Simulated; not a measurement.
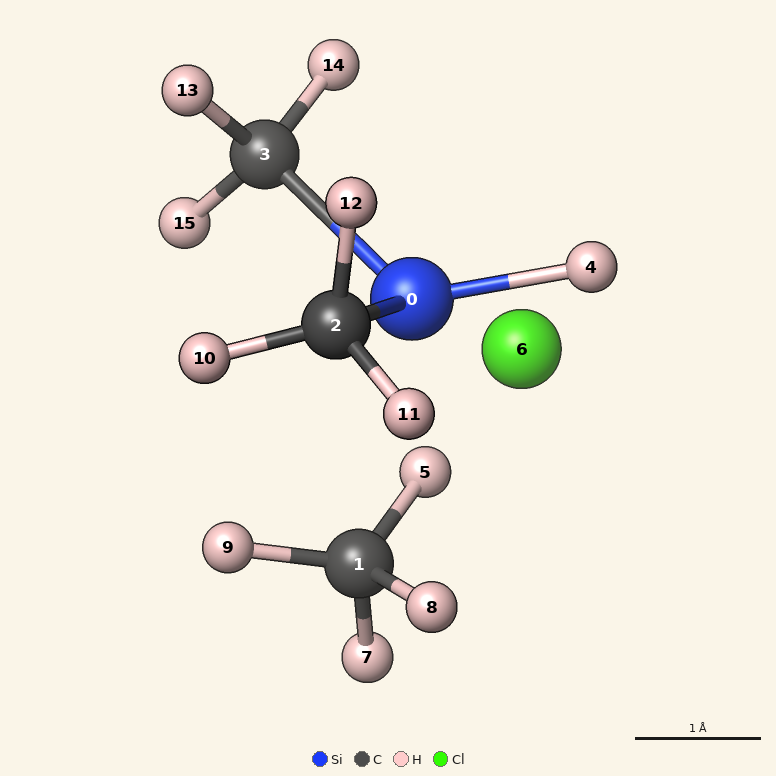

Starting geometry of the run. Atoms are numbered from 0, in the order of the input.

Input:

```yaml
crystal:
  periodic: [false, false, false]
  atoms:
    - {symbol: Si, position_ang: [-0.272959, 0.144136, -0.562388]}
    - {symbol: C, position_ang: [-0.654288, 0.304971, 1.599186]}
    - {symbol: C, position_ang: [-0.320263, -1.729939, -0.401377]}
    - {symbol: C, position_ang: [1.458171, 0.586134, -1.060647]}
    - {symbol: H, position_ang: [-1.467848, 0.473131, -1.357924]}
    - {symbol: H, position_ang: [-0.596035, 1.261527, 0.843975]}
    - {symbol: Cl, position_ang: [-0.507042, 2.771081, -0.159381]}
    - {symbol: H, position_ang: [-0.792745, 1.063326, 2.378259]}
    - {symbol: H, position_ang: [-1.541621, -0.322323, 1.576380]}
    - {symbol: H, position_ang: [0.247666, -0.254242, 1.838848]}
    - {symbol: H, position_ang: [0.473019, -2.138548, 0.229062]}
    - {symbol: H, position_ang: [-1.281054, -2.111404, -0.049818]}
    - {symbol: H, position_ang: [-0.167313, -2.121393, -1.414491]}
    - {symbol: H, position_ang: [1.997643, -0.299325, -1.407127]}
    - {symbol: H, position_ang: [1.433042, 1.349357, -1.838354]}
    - {symbol: H, position_ang: [1.991627, 1.023512, -0.214303]}
basis:
  gaussian: {orbitals: def2-TZVP}
hamiltonian: {xc: pbe0, dispersion: d4}
phonons: {temperatures: {t_min: 298.15, t_max: 900, t_step: 200}}
```

It was started with:

```sh
dft run in.yaml --threads 8 --pin off --events-out ev --progress --plain --max-ram 19148MiB
```

Result (its end):

```
mean field -23680.57003432 eV, -870.2448974943 hartree, gradient 1.3e-6 eV, S^2 0.000000; 0 other end points of the search recorded, 0 dependent functions left out
the calculation of the forces begins
reference -23680.57006908 eV, -870.2448987718 hartree; 30, 30 occupied and 203, 203 virtual orbitals, 1560 factors
these checks for a lower state are left out or cut short: stability, starts, cluster_reference, orbital_swaps, neighbouring_geometries, increment
1560 factors; their error is unknown
mean field -23680.57004507 eV, -870.2448978894 hartree, gradient 1.2e-6 eV, S^2 0.000000; 0 other end points of the search recorded, 0 dependent functions left out
the calculation of the forces begins
reference -23680.57007983 eV, -870.2448991667 hartree; 30, 30 occupied and 203, 203 virtual orbitals, 1560 factors
WARN: phonons: modes at or below zero, which the zero-point energy, F, S and C_V leave out: 1, the lowest at -387.92 cm⁻¹. A minimum has none, and a first-order saddle one
Total energy: -23680.88805939 eV, -870.2565847000 hartree
Atom 0 at    -0.272959     0.144136    -0.562388 Å, force    -0.000686     0.000535     0.000146 eV/Å
Atom 1 at    -0.654288     0.304971     1.599186 Å, force    -0.002106    -0.002227     0.000655 eV/Å
Atom 2 at    -0.320263    -1.729939    -0.401377 Å, force     0.000256     0.000803    -0.000573 eV/Å
Atom 3 at     1.458171     0.586134    -1.060647 Å, force    -0.001293     0.011435     0.000828 eV/Å
Atom 4 at    -1.467848     0.473131    -1.357924 Å, force     0.000685    -0.000676    -0.000654 eV/Å
Atom 5 at    -0.596035     1.261527     0.843975 Å, force     0.000843    -0.001622    -0.000108 eV/Å
Atom 6 at    -0.507042     2.771081    -0.159381 Å, force    -0.000478     0.000691    -0.000971 eV/Å
Atom 7 at    -0.792745     1.063326     2.378259 Å, force     0.000816    -0.000171     0.001280 eV/Å
Atom 8 at    -1.541621    -0.322323     1.576380 Å, force     0.001013     0.002021    -0.000185 eV/Å
Atom 9 at     0.247666    -0.254242     1.838848 Å, force    -0.001000    -0.001399    -0.000072 eV/Å
Atom 10 at     0.473019    -2.138548     0.229062 Å, force     0.001078    -0.000399     0.000562 eV/Å
Atom 11 at    -1.281054    -2.111404    -0.049818 Å, force    -0.000486     0.000111     0.000887 eV/Å
Atom 12 at    -0.167313    -2.121393    -1.414491 Å, force    -0.000477    -0.000097     0.000443 eV/Å
Atom 13 at     1.997643    -0.299325    -1.407127 Å, force     0.000327     0.003023     0.002343 eV/Å
Atom 14 at     1.433042     1.349357    -1.838354 Å, force     0.000591    -0.004494    -0.004908 eV/Å
Atom 15 at     1.991627     1.023512    -0.214303 Å, force     0.000917    -0.007534     0.000327 eV/Å
Dipole moment:     0.161268    -1.054033     0.308191 e Å
Vibrations: -387.92 91.87 133.28 190.29 203.40 240.67 248.57 270.06 274.98 335.21 382.00 600.12 654.96 669.99 709.32 719.23 782.62 826.58 863.48 931.09 1124.92 1264.24 1275.61 1281.64 1345.25 1414.42 1433.15 1435.43 1440.72 1452.39 1460.09 1731.95 2287.47 3034.74 3054.67 3059.67 3113.67 3141.10 3143.14 3153.56 3163.19 3209.77 cm⁻¹, zero-point energy 3.480765 eV
```

The PBE0-D4/def2-TZVP vibrational analysis behind this (16 atoms in its input) took 8.3 min on 8 threads of Intel Xeon at 2.5 GHz. The host was shared, and the program was a development build.
